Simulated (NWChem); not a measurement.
# UPW6B95-D3(BJ)/x2c-SVPall-2c (ZORA, density fitting with weigend coulomb fitting) run of C3H2 (SMILES [CH]C#C)

What is the solvation energy at fixed shape (SMD, carbon tetrachloride) of C3H2 at UPW6B95-D3(BJ)/x2c-SVPall-2c (ZORA, density fitting with weigend coulomb fitting)? 

The calculation is run with NWChem 7.3.0.

2 further runs of the same task are left out: 1 that didn't finish, 1 set aside as unsound or not needed.

### Step 1. The molecule

C3H2 has 5 atoms, charge 0, and is taken as a triplet. As SMILES, `[CH]C#C`. The coordinates come from a GFN2-xTB relaxation.

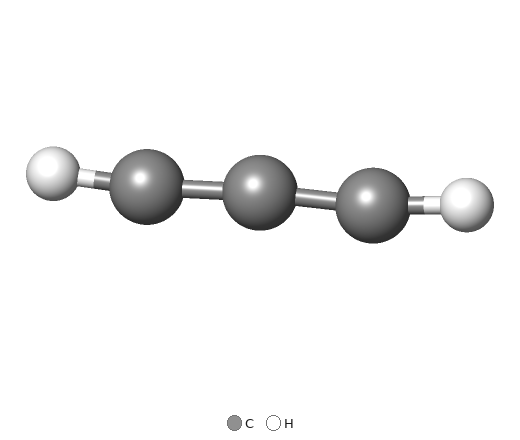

The structure, seen from a chosen angle (carbon grey, hydrogen white).

### Step 2. Energy and one-electron properties at UPW6B95-D3(BJ)/x2c-SVPall-2c (ZORA, density fitting with weigend coulomb fitting)

The input, c3h2.nw:

```
echo
START c3h2
TITLE "C3H2"
memory 2200 mb

GEOMETRY units angstrom noautosym nocenter noautoz
C     -0.923870     0.606990    -0.606140
C      0.000820     0.001660     0.001450
C      0.873340    -0.679490     0.607010
H     -1.628170     1.198600    -1.108000
H      1.677880    -1.127760     1.105670
END

BASIS spherical bse
* library x2c-SVPall-2c
END

BASIS "cd basis" spherical
* library "weigend coulomb fitting"
END

RELATIVISTIC
zora on
END

DFT
xc pw6b95
mult 3
disp vdw 4
grid coarse
convergence energy 1e-06
maxiter 200
mulliken
print low
END

PROPERTY
octupole
esp
moldenfile
molden_norm janpa
END

TASK dft property
```

The run is started by

```bash
$ nwchem c3h2.nw > c3h2.out
```

Log:

```text
[...]
 d= 0,ls=0.0,diis     1   -115.4302610940 -1.64D+02  7.50D-03  5.63D-02     4.0
[...]
 d= 0,ls=0.0,diis    10   -115.4691294326 -6.30D-08  1.92D-06  8.78D-09     9.4
[...]
         Total DFT energy =     -115.469129432574
      One electron energy =     -249.599817996410
           Coulomb energy =      102.733090710480
    Exchange-Corr. energy =      -17.073132536844
 Nuclear repulsion energy =       48.471828729330
    Dispersion correction =       -0.001098339130
[...]
      Total Density - Mulliken Population Analysis
     ---------------------------------------------
    Atom       Charge   Shell Charges
 -----------   ------   -------------------------------------------------------
    1 C    6     6.23   1.99  0.92  0.60  2.01  0.70  0.02
    2 C    6     5.56   1.99  0.90  0.24  2.09  0.31  0.04
    3 C    6     6.23   1.99  0.92  0.60  2.01  0.70  0.02
    4 H    1     0.98   0.74  0.21  0.03
    5 H    1     0.98   0.74  0.21  0.03
[...]
      <S2> =      2.0557 (Exact =     2.0000)
[...]
```

Wall time 10 s (1 thread of Intel Xeon Platinum 8488C (Sapphire Rapids), shared host); peak memory 0.21 GiB.

Atomic charges (e):

| atom | Mulliken | Löwdin |
| --- | --- | --- |
| C1 | -0.230 | +0.000 |
| C2 | +0.440 | -0.060 |
| C3 | -0.230 | +0.000 |
| H4 | +0.020 | +0.030 |
| H5 | +0.020 | +0.030 |

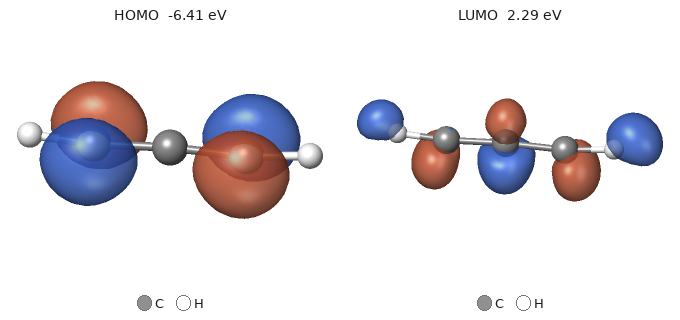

Frontier orbitals of this run (spin up), surfaces at ±0.2 Å^-3/2.

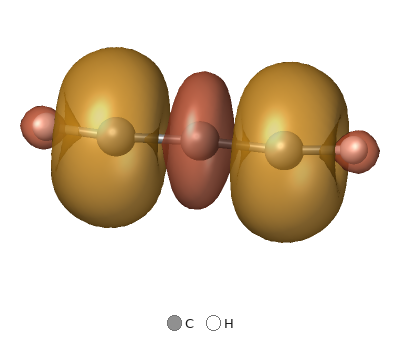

Spin density, surfaces at ±0.03 e/Å³.

### Step 3. Energy and one-electron properties at UPW6B95-D3(BJ)/x2c-SVPall-2c (ZORA, density fitting with weigend coulomb fitting, SMD carbon tetrachloride)

The input, c3h2.nw:

```
start c3h2
title "C3H2"
memory stack 880 mb heap 220 mb global 1100 mb
geometry units angstroms noautosym nocenter noautoz
  C    -0.923870    0.606990   -0.606140
  C     0.000820    0.001660    0.001450
  C     0.873340   -0.679490    0.607010
  H    -1.628170    1.198600   -1.108000
  H     1.677880   -1.127760    1.105670
end
basis spherical bse
  * library x2c-SVPall-2c
end
basis "cd basis" spherical
  * library "weigend coulomb fitting"
end
relativistic
  zora on
end
cosmo
  do_cosmo_smd true
  solvent carbntet
end
dft
  xc pw6b95
  mult 3
  disp vdw 4
  grid coarse
  convergence energy 1e-06
  maxiter 200
  mulliken
  print medium
end
property
  octupole
  esp
  moldenfile
  molden_norm janpa
end
task dft property
```

The run is started by

```bash
$ nwchem c3h2.nw > c3h2.out
```

Log:

```text
[...]
          Wavefunction type:  spin polarized.
          No. of atoms     :     5
          No. of electrons :    20
[...]
          Charge           :     0
          Spin multiplicity:     3
[...]
          AO basis - number of functions:    52
[...]
              XC Information
              --------------
                       PW6B95 Method XC Functional
                     Hartree-Fock (Exact) Exchange  0.280
                    PW6B95 GGA Exchange Functional  0.720
                      PW6B95 Correlation Potential  1.000
[...]
 d= 0,ls=0.0,diis     1   -115.4302610940 -1.64D+02  7.50D-03  5.63D-02     3.7
[...]
 d= 0,ls=0.0,diis     6   -115.4716267193 -1.85D-08  1.43D-06  3.24D-09    13.0
[...]
         Total DFT energy =     -115.471626719289
      One electron energy =     -249.756134649099
           Coulomb energy =      102.788884045025
    Exchange-Corr. energy =      -17.074488919215
 Nuclear repulsion energy =       48.471828729330
    Dispersion correction =       -0.001098339130
[...]
      Total Density - Mulliken Population Analysis
     ---------------------------------------------
    Atom       Charge   Shell Charges
 -----------   ------   -------------------------------------------------------
    1 C    6     6.25   1.99  0.92  0.63  2.01  0.69  0.02
    2 C    6     5.58   1.99  0.90  0.24  2.09  0.32  0.04
    3 C    6     6.25   1.99  0.92  0.62  2.01  0.69  0.02
    4 H    1     0.96   0.74  0.20  0.03
    5 H    1     0.96   0.74  0.19  0.03
[...]
      <S2> =      2.0548 (Exact =     2.0000)
[...]
```

It took 14 s on 1 thread of Intel Xeon Platinum 8488C (Sapphire Rapids), shared host; peak memory 0.13 GiB.

Atomic charges (e):

| atom | Mulliken | Löwdin |
| --- | --- | --- |
| C1 | -0.250 | +0.000 |
| C2 | +0.420 | -0.080 |
| C3 | -0.250 | +0.000 |
| H4 | +0.040 | +0.040 |
| H5 | +0.040 | +0.040 |

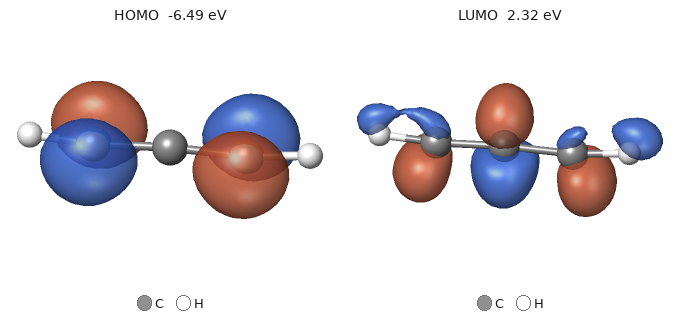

Frontier orbitals of this run (spin up), surfaces at ±0.2 Å^-3/2.

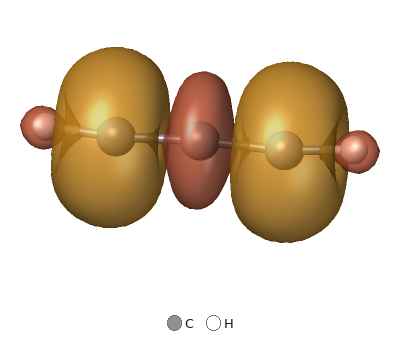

Spin density, surfaces at ±0.03 e/Å³.

### Step 4. What came out

Level: UPW6B95-D3(BJ)/x2c-SVPall-2c (ZORA, density fitting with weigend coulomb fitting).

| quantity | value |
| --- | --- |
| gas phase: total energy | -115.46913 Eh |
| gas phase: dispersion energy | -2.88 kJ/mol |
| gas phase: ⟨S²⟩ | 2.056 |
| SMD, carbon tetrachloride: total energy | -115.47163 Eh |
| SMD, carbon tetrachloride: dipole moment | 0.20 D |
| SMD, carbon tetrachloride: HOMO energy (highest over α and β) | -6.49 eV |
| SMD, carbon tetrachloride: LUMO energy (lowest over α and β) | -2.26 eV |
| SMD, carbon tetrachloride: dispersion energy | -2.88 kJ/mol |
| SMD, carbon tetrachloride: solvent term in the energy | -6.6 kJ/mol |
| SMD, carbon tetrachloride: ⟨S²⟩ | 2.055 |
| energy change from gas to solvent at fixed shape | -0.068 eV |

In words: The solvent model (SMD, carbon tetrachloride) lowers the energy by 0.07 eV (−6.6 kJ/mol) at the same shape.
